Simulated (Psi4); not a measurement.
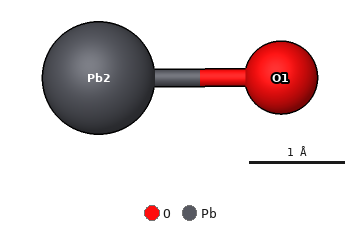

The input geometry (ball-and-stick view, seen on its broad side; atoms are numbered from 1 in the order of the input). Sticks mark near contacts. Bond lengths as drawn: O–Pb 1.92 Å.

Excited-state calculation, with input and output: PbO

- system: PbO, SMILES [O][Pb]
- method: TDA (PBE0)/def2-SVP, RKS, core potentials def2 (Psi4 1.11)

## The input (opb.in)
```python
memory 1600 mb

molecule m {
  0 1
  O      0.00000000     0.00000000     0.00000000
  Pb     0.00000000     0.00000000     3.63170023
  units au
  symmetry c1
}

set {
  basis                def2-SVP
  puream               true
  scf_type             pk
  dft_radial_points    99
  dft_spherical_points 590
  save_jk              true
}

from psi4.driver.procrouting.response.scf_response import tdscf_excitations
e, wfn = energy("pbe0", return_wfn=True)
states = tdscf_excitations(wfn, states=3, tda=True)
```

Run on 1 thread of AMD EPYC (Zen 3), 64 GiB of memory available, shared host.

Launched with:
```bash
psi4 -n 1 opb.in opb.out
```

## What the program printed
```
Psi4 1.11 release

   => Loading Basis Set <=

    Name: DEF2-SVP
    Role: ORBITAL
    Keyword: BASIS

    !!!  WARNING: ECP capability is in beta. Please check occupations closely.  !!!

         ---------------------------------------------------------
                                   SCF
                              RKS Reference
                        1 Threads,   1525 MiB Core
         ---------------------------------------------------------

  ==> Geometry <==

    Molecular point group: c1
    Full point group: C_inf_v

    Geometry (in Bohr), charge = 0, multiplicity = 1:

       Center              X                  Y                   Z               Mass
    ------------   -----------------  -----------------  -----------------  -----------------
         O            0.000000000000     0.000000000000    -3.372342598807    15.994914619570
         PB           0.000000000000     0.000000000000     0.259357631193   207.976652500000

  Running in c1 symmetry.

  Rotational constants: A = ************  B =      0.30731  C =      0.30731 [cm^-1]
  Rotational constants: A = ************  B =   9212.79326  C =   9212.79326 [MHz]
  Nuclear repulsion =   48.462149641684498

  Charge       = 0
  Multiplicity = 1
  Electrons    = 30
  Nalpha       = 15
  Nbeta        = 15

  ==> Algorithm <==

  SCF Algorithm Type is PK.
  DIIS enabled.
  MOM disabled.
  Fractional occupation disabled.
  Guess Type is SAD.
  Energy threshold   = 1.00e-06
  Density threshold  = 1.00e-06
  Integral threshold = 1.00e-12

  ==> Primary Basis <==

  Basis Set: DEF2-SVP
    Blend: DEF2-SVP
    Number of shells: 16
    Number of basis functions: 40
    Number of Cartesian functions: 43
    Spherical Harmonics?: true
    Max angular momentum: 2

  Core potential: DEF2-SVP
    Number of shells: 4
    Number of ECP primitives: 18
    Number of ECP core electrons: 60
    Max angular momentum: 3

  ==> DFT Potential <==

   => LibXC <=

    Version 7.1.2

   => Composite Functional: PBE0 <=

    PBE0 Hyb-GGA Exchange-Correlation Functional

    Deriv               =              1
    GGA                 =           TRUE
    Meta                =          FALSE

    Exchange Hybrid     =           TRUE
    MP2 Hybrid          =          FALSE

   => Exchange Functionals <=

    0.7500   Perdew, Burke & Ernzerhof

   => Exact (HF) Exchange <=

    0.2500               HF

   => Correlation Functionals <=

    1.0000   Perdew, Burke & Ernzerhof

   => LibXC Density Thresholds  <==

    XC_HYB_GGA_XC_PBEH:  1.00E-15

   => Molecular Quadrature <=

    Radial Scheme          =       TREUTLER
    Pruning Scheme         =           NONE
    Nuclear Scheme         =       TREUTLER

    Blocking Scheme        =         OCTREE
    BS radius alpha        =              1
    Pruning alpha          =              1
    Radial Points          =             99
    Spherical Points       =            590
    Total Points           =         108610
    Total Blocks           =            905
    Max Points             =            256
    Max Functions          =             40
    Weights Tolerance      =       1.00E-15

  ==> Integral Setup <==

  Using in-core PK algorithm.
   Calculation information:
      Number of atoms:                   2
      Number of AO shells:              16
      Number of primitives:             35
      Number of atomic orbitals:        43
      Number of basis functions:        40

      Integral cutoff                 1.00e-12
      Number of threads:                 1

  Performing in-core PK
  Using 673220 doubles for integral storage.
  We computed 9311 shell quartets total.
  Whereas there are 9316 unique shell quartets.

  ==> DiskJK: Disk-Based J/K Matrices <==

    J tasked:                  Yes
    K tasked:                  Yes
    wK tasked:                  No
    Memory [MiB]:             1029
    Schwarz Cutoff:          1E-12

  Cached 100.0% of DFT collocation blocks in 0.112 [GiB].

  Minimum eigenvalue in the overlap matrix is 3.4426825119E-02.
  Reciprocal condition number of the overlap matrix is 1.0699062869E-02.
    Using symmetric orthogonalization.

  ==> Pre-Iterations <==

  SCF Guess: Superposition of Atomic Densities via on-the-fly atomic UHF (no occupation information).

   -------------------------
    Irrep   Nso     Nmo
   -------------------------
     A         40      40
   -------------------------
    Total      40      40
   -------------------------

  ==> Iterations <==

                        Total Energy        Delta E     RMS |[F,P]|

   @RKS iter SAD:  -266.13122304773640   -2.66131e+02   0.00000e+00
   @RKS iter   1:  -267.43832890300229   -1.30711e+00   2.42056e-02 DIIS/ADIIS
   @RKS iter   2:  -261.46975771643082    5.96857e+00   5.78334e-02 DIIS/ADIIS
   @RKS iter   3:  -267.86926724895420   -6.39951e+00   9.09518e-03 DIIS/ADIIS
   @RKS iter   4:  -267.87886816469023   -9.60092e-03   6.97694e-03 DIIS/ADIIS
   @RKS iter   5:  -267.89030633797938   -1.14382e-02   5.91570e-03 DIIS/ADIIS
   @RKS iter   6:  -267.91654736156141   -2.62410e-02   8.31911e-04 DIIS/ADIIS
   @RKS iter   7:  -267.91709093034217   -5.43569e-04   2.30264e-04 DIIS/ADIIS
   @RKS iter   8:  -267.91713062727996   -3.96969e-05   1.74341e-05 DIIS
   @RKS iter   9:  -267.91713084684847   -2.19569e-07   3.34750e-06 DIIS
   @RKS iter  10:  -267.91713085550811   -8.65964e-09   1.51847e-07 DIIS
  Energy and wave function converged.

  ==> Post-Iterations <==

   Electrons on quadrature grid:
      Ntotal   =   29.9999993830 ; deviation = -6.170e-07

    Orbital Energies [Eh]
    ---------------------

    Doubly Occupied:

       1A    -19.165500     2A     -5.550749     3A     -3.379458
       4A     -3.379458     5A     -3.368474     6A     -0.935451
       7A     -0.876003     8A     -0.876003     9A     -0.867114
      10A     -0.867114    11A     -0.797685    12A     -0.479698
      13A     -0.267249    14A     -0.267249    15A     -0.264850

    Virtual:

      16A     -0.074830    17A     -0.074830    18A      0.030146
      19A      0.176089    20A      0.229911    21A      0.229911
      22A      0.303453    23A      0.319964    24A      0.319964
      25A      0.377351    26A      0.377351    27A      0.477144
      28A      1.065432    29A      1.090226    30A      1.090226
      31A      1.388096    32A      2.704122    33A      2.704124
      34A      2.723638    35A      2.723638    36A      2.836199
      37A     19.933095    38A     19.933095    39A     20.492081
      40A     56.232958

    Final Occupation by Irrep:
              A
    DOCC [    15 ]
    NA   [    15 ]
    NB   [    15 ]

  @RKS Final Energy:  -267.91713085550811

   => Energetics <=

    Nuclear Repulsion Energy =             48.4621496416844977
    One-Electron Energy =                -536.8963876851391888
    Two-Electron Energy =                 239.2463055472480846
    DFT Exchange-Correlation Energy =     -18.7291983593014955
    Empirical Dispersion Energy =           0.0000000000000000
    VV10 Nonlocal Energy =                  0.0000000000000000
    Total Energy =                       -267.9171308555081055

Computation Completed

Properties will be evaluated at   0.000000,   0.000000,   0.000000 [a0]

Properties computed using the SCF density matrix

 Multipole Moments:

 ------------------------------------------------------------------------------------
     Multipole            Electronic (a.u.)      Nuclear  (a.u.)        Total (a.u.)
 ------------------------------------------------------------------------------------

 L = 1.  Multiply by 2.5417464519 to convert [e a0] to [Debye]
 Dipole X            :         -0.0000000            0.0000000           -0.0000000
 Dipole Y            :          0.0000000            0.0000000            0.0000000
 Dipole Z            :         22.9832374          -21.2728729            1.7103645
 Magnitude           :                                                    1.7103645

 ------------------------------------------------------------------------------------

	total time  =          4 seconds =       0.07 minutes

******************************************************************************************
**********                               WARNING                                **********
**********       The names of excited state variables changed between 1.5       **********
**********     and 1.6. For a quick solution, remove the symmetry specifier     **********
**********   from the variable name. For full details, see 'Notes on Psivars'   **********
**********                        in the documentation.                         **********
******************************************************************************************

         ---------------------------------------------------------
                         TDSCF excitation energies
         ---------------------------------------------------------

  ==> Options <==

     Residual threshold  : 1.0000e-04
     Initial guess       : denominators
     Reference           : RHF
     Solver type         : TDA (Davidson)

  ==> Requested Excitations <==

      3 singlet states with A symmetry

  ==> Seeking the lowest 3 singlet states with A symmetry

                         Generalized Davidson Solver

  ==> Options <==

    Max number of iterations        = 60
    Eigenvector tolerance           = 1.0000e-04
    Max number of expansion vectors = 600

  => Iterations <=
                           Max[D[value]]     Max[|R|]   # vectors
  DavidsonSolver iter   1:   1.33753e-01  2.68079e-02     12
  DavidsonSolver iter   2:   1.08307e-03  1.89391e-03     15
  DavidsonSolver iter   3:   1.52901e-06  4.13473e-05     18      Converged

******************************************************************************************
**********                               WARNING                                **********
**********  Length-gauge rotatory strengths are **NOT** gauge-origin invariant  **********
******************************************************************************************

                                    Excitation Energy         Total Energy        Oscillator Strength             Rotatory Strength
     #   Sym: GS->ES (Trans)        au              eV              au          au (length)    au (velocity)    au (length)    au (velocity)
    ---- -------------------- --------------- --------------- --------------- --------------- --------------- --------------- ---------------
     1        A->A (1 A)       0.12073         3.28536        -267.79640       0.0000          0.0000          0.0000         -0.0000
     2        A->A (1 A)       0.13305         3.62059        -267.78408       0.0000          0.0000          0.0000          0.0000
     3        A->A (1 A)       0.13305         3.62059        -267.78408       0.0000          0.0000          0.0000          0.0000

Contributing excitations
Only contributions with abs(coeff) > 1.00e-01 will be printed:

Excited State    1 (1 A):   0.12073 au   377.38 nm f = 0.0000
  Sums of squares: Xssq =  1.000000e+00
     13a  ->  17a    -0.706299 (49.886%)
     14a  ->  16a     0.706299 (49.886%)

Excited State    2 (1 A):   0.13305 au   342.44 nm f = 0.0000
  Sums of squares: Xssq =  1.000000e+00
     13a  ->  17a    -0.706652 (49.936%)
     14a  ->  16a    -0.706652 (49.936%)

Excited State    3 (1 A):   0.13305 au   342.44 nm f = 0.0000
  Sums of squares: Xssq =  1.000000e+00
     13a  ->  16a     0.706652 (49.936%)
     14a  ->  17a    -0.706652 (49.936%)

******************************************************************************************
**********                               WARNING                                **********
**********       The names of excited state variables changed between 1.5       **********
**********     and 1.6. For a quick solution, remove the symmetry specifier     **********
**********   from the variable name. For full details, see 'Notes on Psivars'   **********
**********                        in the documentation.                         **********
******************************************************************************************

    Psi4 run time: 0:00:07.55
```

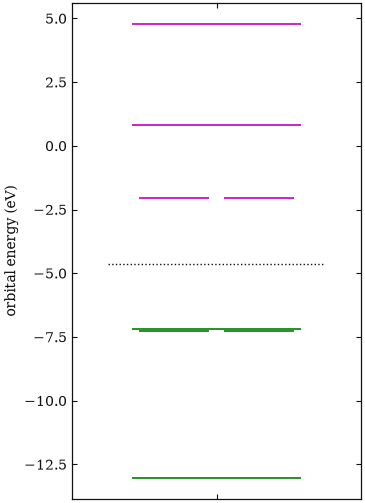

Orbital energies near the frontier; the dotted line parts filled from empty levels, and levels within 0.02 eV of each other stand side by side. Highest filled −7.21 eV, lowest empty −2.04 eV, 5.17 eV apart.

## Key numbers

| quantity | value |
| --- | --- |
| outcome | converged |
| total energy | −267.917131 hartree |
| basis functions | 40 |
| HOMO | −7.21 eV |
| LUMO | −2.04 eV |
| dipole moment | 4.35 D |
| lowest excitation | 3.29 eV |
| wall time | 9.3 s |
| peak memory | 0.32 GiB |
